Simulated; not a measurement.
# CH₄AlClO: single-point calculation

The run: single-point calculation of CH₄AlClO, SMILES C[O][AlH][Cl]. Method and program: RPA (PBE0)/6-31G*, RKS.

The geometry comes from this level: PBE0-D4/def2-TZVP.

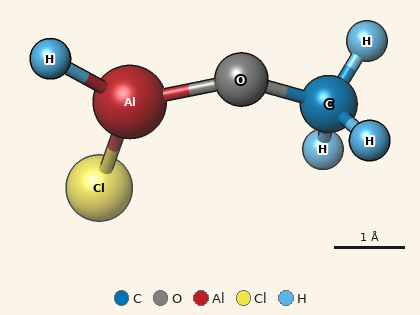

The structure (ball-and-stick view, seen at a tilt). Sticks mark near contacts. Bond lengths as drawn: Al–Cl 2.10 Å, Al–H 1.56 Å, Al–O 1.67 Å, C–H 1.09 to 1.10 Å and C–O 1.40 Å.

Input:
```yaml
crystal:
  periodic: [false, false, false]
  atoms:
    - symbol: C
      position_ang: [0.132200, 1.250600, 0.263000]
    - symbol: O
      position_ang: [0.645300, 0.052000, -0.246000]
    - symbol: Al
      position_ang: [0.103400, -1.519700, -0.426600]
    - symbol: Cl
      position_ang: [-1.829000, -2.007800, 0.224400]
    - symbol: H
      position_ang: [0.118400, 2.012400, -0.522500]
    - symbol: H
      position_ang: [-0.886500, 1.136200, 0.650000]
    - symbol: H
      position_ang: [0.770200, 1.612600, 1.075000]
    - symbol: H
      position_ang: [1.038000, -2.593300, -1.072900]
basis:
  gaussian:
    orbitals: 6-31G_st_-spherical.json
hamiltonian:
  xc: pbe0
correlation:
  method: rpa
  frozen_orbitals: {Al: 5, C: 1, Cl: 5, H: 0, O: 1}
accuracy: high
```

Hardware: 1 thread of Intel Xeon (Sapphire Rapids), 32 GiB of memory available, shared host.

Run as:
```bash
dft run run.yaml --threads 1 --pin off --max-ram 3480MiB --events-out events.jsonl --progress --plain --runs-dir runs
```

The program's output:
```
Functional definition: PBE0
  name "PBE0"
  parameter a = 0.25
  parameter kappa = 0.804
  parameter beta = 0.06672455060314922
  exchange = (1 - a)*pbe_x(kappa = kappa, mu = beta*pi^2/3) + a*exact_x
  correlation = pbe_c(beta = beta)
1587 factors; integrals over basis functions are off by at most 7.4e-9 eV
mean field evaluation 1: about -22255.0438 eV, gradient 4.7e1 eV
mean field evaluation 2: about -22255.2364 eV, gradient 4.7e1 eV
mean field evaluation 4: about -22259.5132 eV, gradient 1.0e1 eV
mean field evaluation 8: about -22259.7468 eV, gradient 6.6e-1 eV
mean field evaluation 16: about -22259.7478 eV, gradient 4.7e-5 eV
mean field -22259.74779661 eV, -818.0306433264 hartree, gradient 4.2e-8 eV, S^2 0.000000; 0 other end points of the search recorded, 0 dependent functions left out
12 core orbitals not correlated: weight in the atoms' cores, before any rotation towards them, 1.000 or more for the frozen orbitals, at most 0.000 for the correlated occupied ones
reference -22219.09177664 eV, -816.5365621501 hartree; 12, 12 occupied and 48, 48 virtual orbitals, 1587 factors
Total energy: -22238.17583480 eV, -817.2378883519 hartree
```

Summary:

```json
{"quantity": "outcome", "value": "converged"}
{"quantity": "total energy", "value": "−817.237888 hartree"}
{"quantity": "SCF energy", "value": "−818.030643 hartree"}
{"quantity": "correlation energy", "value": "−0.701326 hartree"}
{"quantity": "basis functions", "value": "72"}
{"quantity": "SCF solution under orbital rotations", "value": "stable"}
{"quantity": "wall time", "value": "7.5 s"}
{"quantity": "peak memory", "value": "0.25 GiB"}
```
